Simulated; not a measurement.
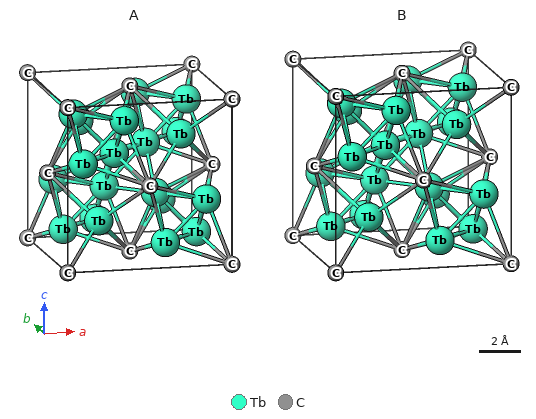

Two geometries of crystalline Tb₅C (a generated structure, set up in F-43m) (coarse preliminary run), drawn at one scale. One is the start of a relaxation, the other its converged end. A ball-and-stick model of the conventional cell (4 times the calculation's cell), seen slightly off an axis. Lengths and directions refer to the drawn axes.

All numbers below come from an electronic-structure code, DFT PBE, scalar-relativistic, plane waves, PAW; 4f electrons in the core of a trivalent norm-conserving potential. Settings: plane-wave cutoff 690 eV; k-point mesh 4 × 4 × 4; occupations gaussian; smearing width 0.1 eV; no spin polarisation; cell and atoms relaxed; force threshold 0.04 eV/Å; at most 70 steps.

### Which geometry has the lower energy?

Structure B is the relaxed one. After 3 accepted moves (4 points after the start) the energy has fallen by 135 meV per atom. The largest force component goes from 0.15 to 0.0039 eV/Å. Pressure: 9.21 GPa at the start and 0.22 GPa at the end. The SCF was repeated once at an unchanged geometry on a basis and grid sized afresh for the cell, which shifted the energy by 2.9 meV per atom at most. The atoms keep their places relative to the cell (all moves are under 0.005 Å). Cell: a = b = c 8.323 → 8.886 Å (+6.8 %). Volume +21.7 %. Near-neighbour distances that change, for instance: C–Tb 3.604 → 3.848 Å, C–Tb 3.451 → 3.684 Å, Tb–Tb 3.451 → 3.684 Å, Tb–Tb 2.943 → 3.140 Å. The space group stays F-43m (No. 216).

The PBE cell relaxation behind this (6 atoms in its input) took 1.8 min of wall time on one thread of Intel Xeon at 2.5 GHz (Skylake/Cascade Lake), with a peak memory of 0.47 GiB. Command: `dft run input.yaml --threads 1 --pin off --max-ram 2560MiB --backend cpu --events-out ev --progress --plain --runs-dir out`. The host was shared with other jobs. The program was a development build.
